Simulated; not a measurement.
# Cl2GaH4P: the cost of one run

Program: an electronic-structure code. Level of theory: RKS B3LYP-D4/def2-SVP. These are calculated values, not measurements.

### Step 1. Starting point

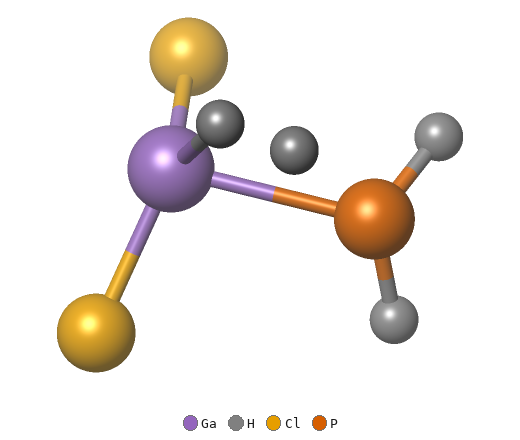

The starting structure, seen from a chosen angle (gallium purple, hydrogen grey, chlorine amber, phosphorus orange).

Structure file:

```xyz
8

Ga    0.0000    0.0000    0.0000
H     0.0000    0.0000    1.9200
Cl    1.9398    0.0000   -1.1200
Cl   -1.9398    0.0000   -1.1200
P     0.1083   -2.4555    0.8167
H    -0.6601   -3.2775   -0.0496
H     1.4579   -2.8970    0.8134
H     0.0432   -0.9792    1.9729
```

### Step 2. Pulling towards end A

Springs on the bonds that form and break draw the guess towards this end; the thresholds are loose.

File input.yaml:

```yaml
crystal:
  periodic: [false, false, false]
  atoms:
    - { symbol: Ga, position_ang: [0.0, 0.0, 0.0] }
    - { symbol: H, position_ang: [0.0, 0.0, 1.92] }
    - { symbol: Cl, position_ang: [1.9398, 0.0, -1.12] }
    - { symbol: Cl, position_ang: [-1.9398, 0.0, -1.12] }
    - { symbol: P, position_ang: [0.1083, -2.4555, 0.8167] }
    - { symbol: H, position_ang: [-0.6601, -3.2775, -0.0496] }
    - { symbol: H, position_ang: [1.4579, -2.897, 0.8134] }
    - { symbol: H, position_ang: [0.0432, -0.9792, 1.9729] }
basis:
  gaussian: { orbitals: def2-SVP }
hamiltonian:
  xc: b3lyp
  dispersion: d4
relax:
  f_tol: 0.15
  max_steps: 25
  restrain:
    - { distance: [0, 4], at: 3.49, k: 30.0 }
    - { distance: [7, 1], at: 1.86, k: 30.0 }
    - { distance: [0, 1], at: 1.57, k: 30.0 }
    - { distance: [7, 4], at: 1.42, k: 30.0 }
```

Started as:

```sh
dft run input.yaml --threads 2 --pin off --max-ram 3072MiB --backend cpu --events-out ev --progress --plain --runs-dir out
```

Q: Estimate wall time and peak memory on 2 threads of Arm Neoverse V1, shared host.

About 34 s, with a peak of 0.27 GiB.
